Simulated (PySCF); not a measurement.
**C6H10O3S (SMILES CO[C@]1(OC(C)=O)CCS1): density, localisation and related maps**

The calculation's input:

```
{"job": {"xc": "WP04", "basis": "6-31G*", "kind": "nmr", "pop": true}, "charge": 0, "multiplicity": 1}
C     -0.408633     2.431421    -0.022296
O     -0.720947     1.234682    -0.713536
C     -0.641285     0.092890     0.024714
O      0.632799    -0.100413     0.609912
C      1.668244    -0.449671    -0.188728
C      2.920071    -0.594520     0.630622
O      1.574709    -0.631166    -1.367988
C     -1.243018    -1.103493    -0.719705
C     -2.480638    -1.254462     0.162215
S     -1.899803    -0.017853     1.384069
H     -0.669544     3.241411    -0.698173
H     -1.001843     2.495523     0.896347
H      0.654280     2.479755     0.228642
H      2.846306    -1.505299     1.221591
H      3.779923    -0.658818    -0.028807
H      3.019541     0.243902     1.314132
H     -1.444148    -0.854427    -1.759751
H     -0.583817    -1.968640    -0.680982
H     -2.614833    -2.232730     0.616173
H     -3.405581    -0.921750    -0.301881
```

Launched as:

```sh
OMP_NUM_THREADS=1 python ens_run.py task.json out
```

Geometry: GFN2-xTB.

Theory: WP04/6-31G*, SCF density, gas phase, non-relativistic (PySCF 2.14.0).

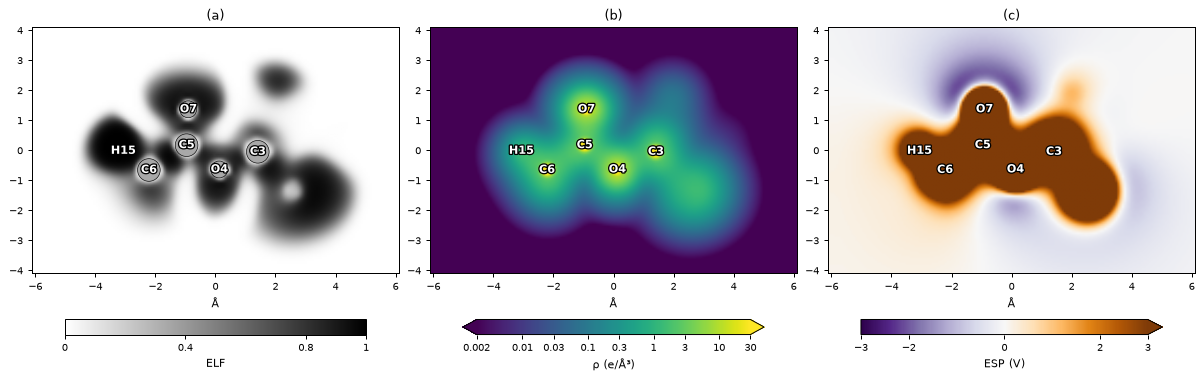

Figure 1. (a) ELF; (b) electron density; (c) molecular electrostatic potential on the plane of atoms C3, O4 and C5. Grey discs cover the atomic cores in the ELF map.

Question: Describe what can be read from this map.

Answer: Atoms in the plane: C, O and H. C–O (1.20 Å): the density is about 3.4 e/Å³ at the midpoint; the ELF peaks at about 0.85 between the atoms (a short, multiple covalent bond). C–C (1.50 Å): ρ at the midpoint is about 1.8 e/Å³; the ELF peaks at about 0.95 between the atoms, as expected for a shared electron pair. C–H (1.09 Å): the density is about 2.1 e/Å³ at the midpoint; the ELF climbs to about 1 towards the hydrogen, as it does in any bond to H (an ordinary covalent bond to hydrogen). C–O (1.35 Å): the density is about 2.4 e/Å³ at the midpoint, with its minimum of 2 e/Å³ about 0.5 Å from C; the ELF peaks at about 0.85 between the atoms: a shared but strongly polarised pair. The ELF also peaks beside S10, O4 and O7, away from the bonds: lone-pair regions. In this plane, outside the dense part of the molecule, the potential is most negative (−2.1 V) near O7.

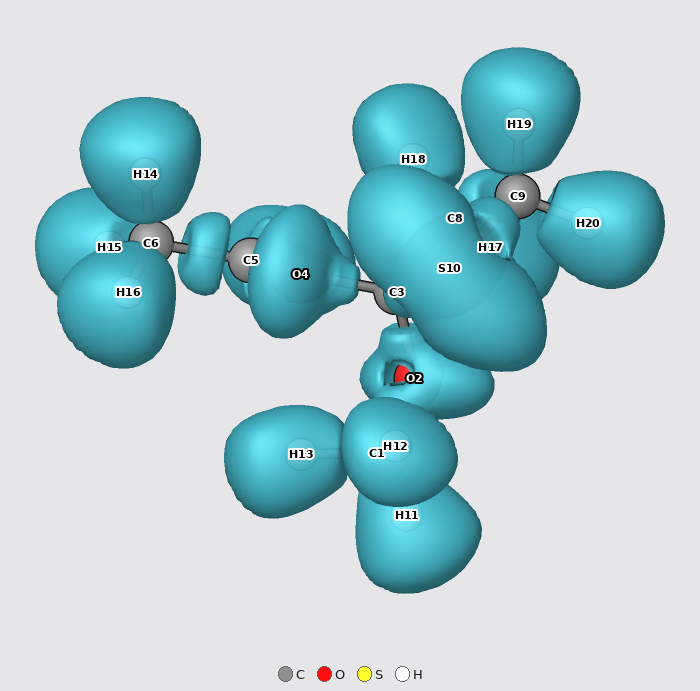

Figure 2. Isosurface of the electron localisation function at 0.75 (cyan), seen at a tilt. Only the valence region is drawn (cores and ρ < 0.01 e/Å³ removed).

Question: Describe the localisation domains.

Answer: The ELF exceeds this value in three regions between bonded C–C atoms (shared pairs), ten regions around hydrogen nuclei, three regions on O in which the atom's valence shell and bonds are merged and one region on S in which the atom's valence shell and bonds are merged.

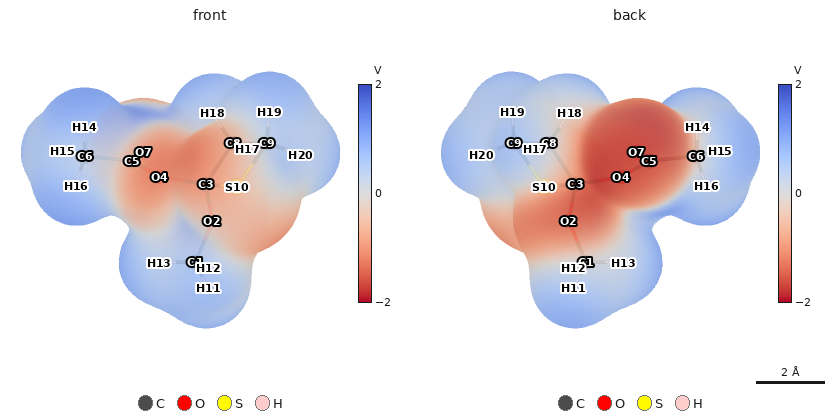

Figure 3. The molecular electrostatic potential painted on the density surface at 0.002 e/bohr³, seen from the front and from behind; red is negative and blue positive.

Question: Describe the electrostatic potential map.

Answer: The most negative region (about −1.7 V) lies over O7, the most positive (about +1.0 V) over C5, H14 and H16. O7 is a likely acceptor of a hydrogen bond.

Question: How polar is the molecule by this calculation?

Answer: Its dipole moment is 1.19 D.

Cost: the WP04/6-31G* NMR shielding run behind this (20 atoms in its input) took 37 s on one thread of Intel Xeon 6975P-C, with a peak memory of 0.84 GiB. The host was shared, so the time is rough.
